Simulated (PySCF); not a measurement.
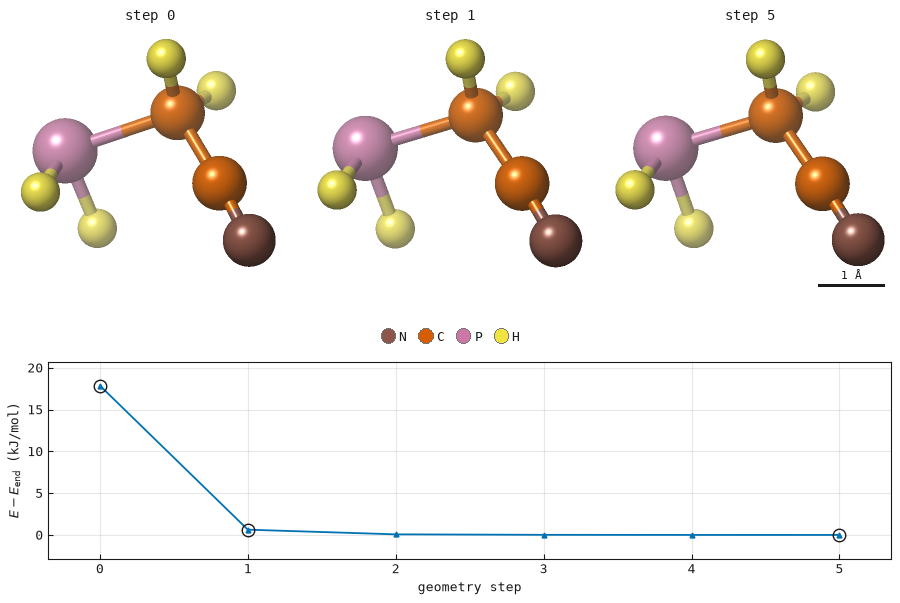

Frames of a relaxation of C$_{2}$H$_{4}$NP, marked on the history of the run. The picture is a ball-and-stick view, seen at a tilt.

The start comes from GFN2-xTB. Its atoms were then displaced at random by about 0.01 Å.

All numbers below come from PBE0-D3(BJ)/def2-SVP geometry optimisation, gas phase (PySCF). 

Describe the path.

Answer. The largest move after the best rigid fit is that of the N atom, 0.15 Å. By element the largest moves are N 0.15 Å, H 0.09 Å, C 0.05 Å, P 0.04 Å. Near-neighbour distances that change, for instance: C–P 1.933 → 1.881 Å, C–N 1.120 → 1.158 Å, H–P 1.390 → 1.427 Å, C–C 1.428 → 1.449 Å. Among the angles between lasting bonds that change: C–C–P 109.8° → 115.3°, H–C–H 109.8° → 106.6°, C–P–H 94.1° → 96.3°. Over 5 geometry steps the energy falls by 17.9 kJ/mol. The run took 12 s on 1 thread of Intel(R) Xeon(R) Platinum 8488C (shared host). From step 0 to 1: the N atom moves most (0.11 Å), energy −17.2 kJ/mol. From step 1 to 5: the N atom moves most (0.04 Å), energy −0.63 kJ/mol.
